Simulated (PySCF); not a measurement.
**C5H6Si (SMILES C#C[SiH2]C1C=C1): density, localisation and related maps**

Input file:

```
{"job": {"kind": "uv", "xc": "B3LYP", "basis": "def2-SVPD", "nstates": 8, "ntriplets": 3}, "charge": 0, "multiplicity": 1}
C     -3.094730    -0.496054     0.495967
C     -2.066031     0.068853     0.235069
Si    -0.496810     0.967181    -0.163991
C      0.848697    -0.299851    -0.553982
C      2.310154    -0.014083    -0.282704
C      1.755199    -0.864880     0.517674
H     -3.994121    -0.993681     0.722618
H     -0.110249     1.763199     1.007649
H     -0.746578     1.819735    -1.334696
H      0.640073    -0.958622    -1.400640
H      3.154542     0.540191    -0.610610
H      1.801053    -1.532674     1.341618
```

Command:

```sh
OMP_NUM_THREADS=1 python probes_run.py task.json out
```

Geometry: GFN2-xTB.

Method: B3LYP/def2-SVPD, SCF density, gas phase in PySCF.

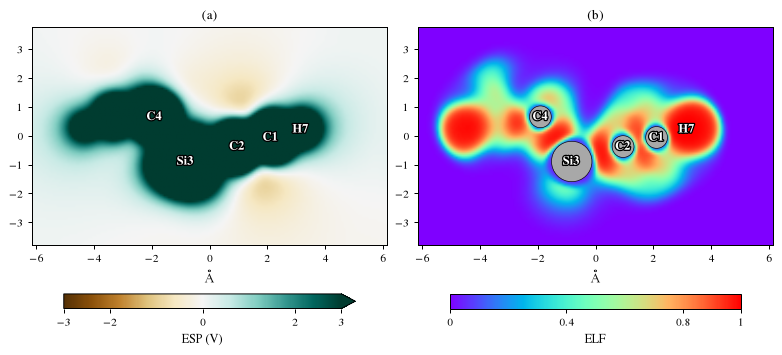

Figure 1. (a) molecular electrostatic potential; (b) electron localisation function on the plane of atoms C2, Si3 and C4. Grey discs cover the atomic cores in the ELF map.

What do the fields say about this system?

Atoms in the plane: C, Si and H.
C–C (1.20 Å): the ELF peaks at about 0.85 between the atoms; a short, multiple covalent bond.
C–Si (1.85 Å): the ELF peaks at about 0.95 between the atoms: a covalent bond.
C–H (1.05 Å): the ELF climbs to about 1 towards the hydrogen, as it does in any bond to H: a covalent bond by its length.
In this plane, outside the dense part of the molecule, the potential is most negative (−0.9 V) near C2.

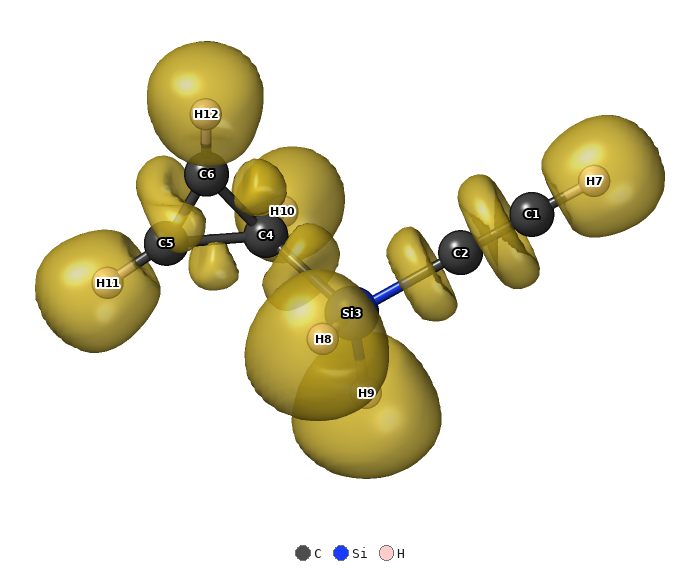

Figure 2. Isosurface of the ELF at 0.8 (yellow), seen across its widest extent. Core shells and regions of very low density are left out.

Where are the electrons localised?

The surface consists of four regions between bonded C–C atoms (shared pairs), two regions between bonded C–Si atoms (shared pairs) and six regions around hydrogen nuclei.

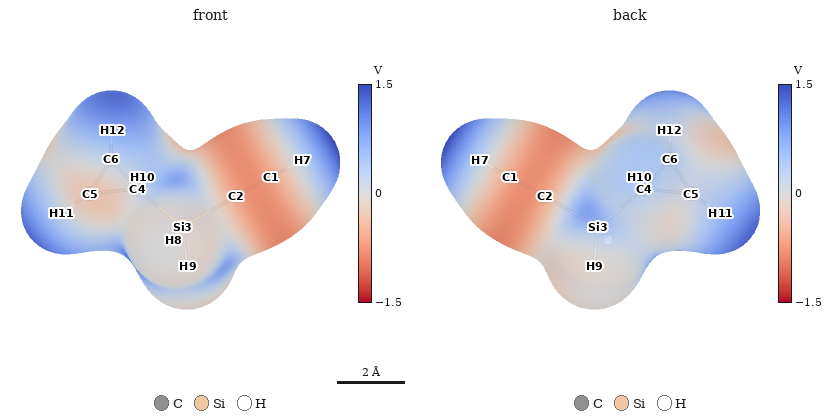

Figure 3. The electrostatic potential painted on the density surface at 0.002 e/bohr³, seen from the front and from behind; the colour scale runs from red (negative) to blue (positive).

Describe the electrostatic potential map.

The most negative region (about −0.8 V) lies over C1 and C2, the most positive (about +1.4 V) over H7.

What dipole moment does the calculation give?

Its dipole moment is 1.17 D.

Run time: the TDDFT B3LYP/def2-SVPD run behind this (12 atoms in its input) took 24 s of wall time on one thread of Arm Neoverse V2, with a peak memory of 0.7 GiB. The host was shared with other jobs, which can slow a run.
